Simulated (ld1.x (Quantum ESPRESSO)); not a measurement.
Pseudopotential generation for Al

- system: aluminium (Al, Z = 13), core [Ne], reference valence 3s2 3p1, valence charge 3.
- method: PAW potential, LDA (PZ), non-relativistic, made with ld1.x (Quantum ESPRESSO) 7.5

**The input**
```
 &input
   title='Al', zed=13., rel=0, dft='PZ', iswitch=3,
   config='[Ne] 3s2 3p1 3d-2',
   nld=3, rlderiv=3.05, eminld=-3.0, emaxld=5.0, deld=0.02
 /
 &inputp
   pseudotype=3, lpaw=.true., tm=.true., lloc=-1, rcloc=2.80,
   nlcc=.true., new_core_ps=.true., rcore=2.00,
   which_augfun='BESSEL', rmatch_augfun=1.60,
   file_pseudopw='Al.UPF', file_wfcaegen='ae.wfc', file_wfcncgen='nc.wfc', file_beta='beta', file_chi='chi', file_wfcusgen='us.wfc'
 /
6
3S  1  0   2.00   0.00  2.25  2.45  0.0
3S  1  0   0.00   0.45  2.25  2.45  0.0
3P  2  1   1.00   0.00  2.60  2.80  0.0
3P  2  1   0.00   0.60  2.60  2.80  0.0
3D  3  2  -2.00   0.45  2.40  2.70  0.0
3D  3  2  -2.00   1.55  2.40  2.70  0.0
 &test
   configts(1)='3s2 3p1'
 /
```

Hardware: 1 CPU thread, shared host.

Run as:
```bash
ld1.x < Al.in > Al.out
```

**Output**
```
     Program LD1 v.7.5
     --------------------------- All-electron run ----------------------------

     Al

     atomic number is 13.00
     dft =PZ   lsd =0 sic =0 latt =0  beta=0.20 tr2=1.0E-14
     Exchange-correlation= PZ
                           (   1   1   0   0   0   0   0)
     mesh =1135 r(mesh) = 100.48924 a.u. xmin = -7.00 dx = 0.01250
     1 Ry =  13.60569312 eV

     n l     nl                  e(Ry)          e(Ha)          e(eV)
     1 0     1S 1( 2.00)      -110.3120       -55.1560     -1500.8717
     2 0     2S 1( 2.00)        -7.8681        -3.9341      -107.0516
     2 1     2P 1( 6.00)        -5.1266        -2.5633       -69.7510
     3 0     3S 1( 2.00)        -0.5742        -0.2871        -7.8122
     3 1     3P 1( 1.00)        -0.2055        -0.1028        -2.7965

     final scf error:  5.8E-15 reached in  21 iterations

     Etot =    -482.618011 Ry,    -241.309006 Ha,   -6566.352557 eV

     Ekin =     481.327863 Ry,     240.663932 Ha,    6548.799196 eV
     Encl =   -1154.410176 Ry,    -577.205088 Ha,  -15706.550588 eV
     Eh   =     225.339071 Ry,     112.669535 Ha,    3065.894246 eV
     Exc  =     -34.874769 Ry,     -17.437385 Ha,    -474.495411 eV

     normalization and overlap integrals

     s(1S/1S) =  1.000000  <r> =   0.1210  <r2> =    0.0197  r(max) =   0.0789
     s(2S/2S) =  1.000000  <r> =   0.6310  <r2> =    0.4777  r(max) =   0.5016
     s(2P/2P) =  1.000000  <r> =   0.6051  <r2> =    0.4661  r(max) =   0.4264
     s(3S/3S) =  1.000000  <r> =   2.5388  <r2> =    7.5466  r(max) =   2.0597
     s(3P/3P) =  1.000000  <r> =   3.4362  <r2> =   14.2348  r(max) =   2.6447

     ------------------------ End of All-electron run ------------------------

     --------------------- Generating PAW atomic setup --------------------

      Generating local potential from pseudized AE potential:
      Matching radius rcloc =   2.8000

      Local pseudo, rcloc= 2.815 Estimated cut-off energy=     3.04 Ry

      Computing core charge for nlcc:

       r > 2.01 : true rho core
      Core charge pseudized with two Bessel functions
      Integrated core pseudo-charge :   0.66
      Wfc-us  3S rcutus= 2.423  Estimated cut-off energy=     7.91 Ry
      Wfc-us  3S rcutus= 2.423  Estimated cut-off energy=    10.75 Ry
      Wfc-us  3P rcutus= 2.815  Estimated cut-off energy=     9.53 Ry
      Wfc-us  3P rcutus= 2.815  Estimated cut-off energy=    12.12 Ry
      Wfc-us  3D rcutus= 2.678  Estimated cut-off energy=    15.20 Ry
      Wfc-us  3D rcutus= 2.678  Estimated cut-off energy=    18.50 Ry

     Required augmentation: BESSEL   radius:    1.600000
     Suggested rho cutoff for augmentation:  38.59 Ry

 %%%%%%%%%%%%%%%%%%%%%%%%%%%%%%%%%%%%%%%%%%%%%%%%%%%%%%%%%%%%%%%%%%%%%%%%%%%%%%
     Error in routine new_paw_hamiltonian (1):
     negative rho
 %%%%%%%%%%%%%%%%%%%%%%%%%%%%%%%%%%%%%%%%%%%%%%%%%%%%%%%%%%%%%%%%%%%%%%%%%%%%%%

     stopping ...
```

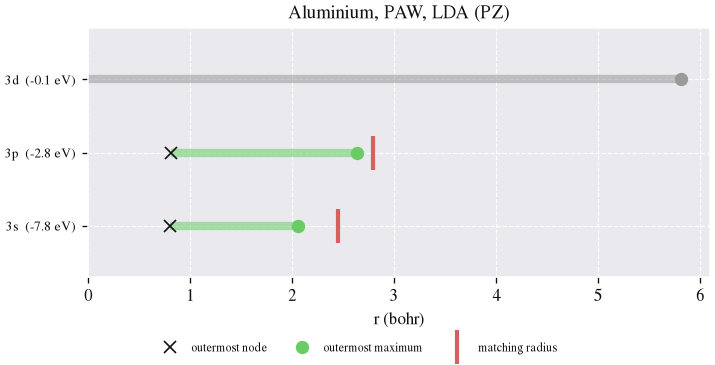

**Figure 1.** Outer shells of the all-electron reference atom: each bar runs from the outermost node (or the nucleus) to the outermost maximum of u(r); the tick is the radius chosen for the pseudo-wave. Shells without a tick have no pseudo-wave of their own. Levels, nodes and maxima are from ld1.x, non-relativistic.

- Radii against the shells: 3s: 2.45 bohr, outside the maximum; 3p: 2.80 bohr, outside the maximum.

**Outcome**

```tsv
quantity	value
outcome	ended with an error
```

**Diagnosis**

The generator stopped with the message “new_paw_hamiltonian: negative rho”. In words: the spherical valence density built from the smooth waves and the augmentation charge turned negative at some radius.

The calculation behind this lasted 0.1 s of wall time on one thread (processor not recorded).
